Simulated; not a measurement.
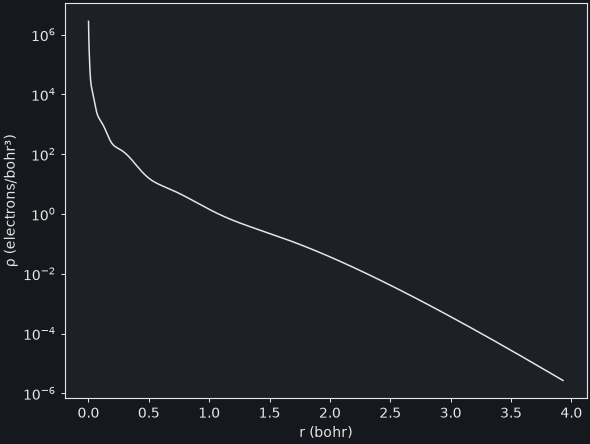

System: the neptunium ion Np¹⁰⁺, configuration [Xe] 4f14 5d10 6s1 6p4 (high spin). Method: scalar-relativistic Kohn-Sham, PBEsol, spin-polarised, spherical densities, finite nucleus; computed with the in-house radial solver.

The plot shows the electron density ρ(r) on a logarithmic scale.

Q: Describe it and give its main numbers.

Answer: The density falls from 2.8×10⁶ electrons/bohr³ at the inner end (r = 0.00054 bohr) to 0.001 at r = 2.80 bohr, a common measure of the size of an atom or ion. The steps in the slope mark the shells; the radial density has its minima at 0.017, 0.074 and 0.21 bohr.

Timing: the run behind this needed 0.28 s of wall time on one thread (processor not recorded).
